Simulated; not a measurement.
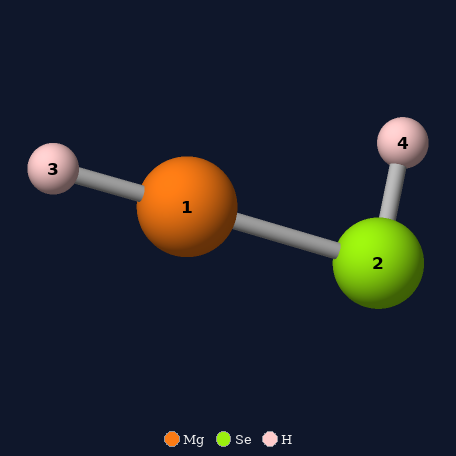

The computed structure is the end point of a PBE0-D4/def2-TZVP optimisation. No frequency run is at hand to confirm it as a minimum.

Q: How are the neighbours of atom 2 arranged?

A: Se2 has 2 neighbours (Mg1 at 2.43, H4 at 1.47 Å); the arrangement is bent.

Q: What is the geometry at Mg1?

A: Mg1 has 2 neighbours (Se2 at 2.43, H3 at 1.69 Å); the arrangement is linear.

The PBE0-D4/def2-TZVP relaxation behind this (4 atoms in its input) needed 15 s (wall time) on 2 threads of Intel Xeon Platinum 8259CL. The host was shared, so the time is rough. The program was a development build.
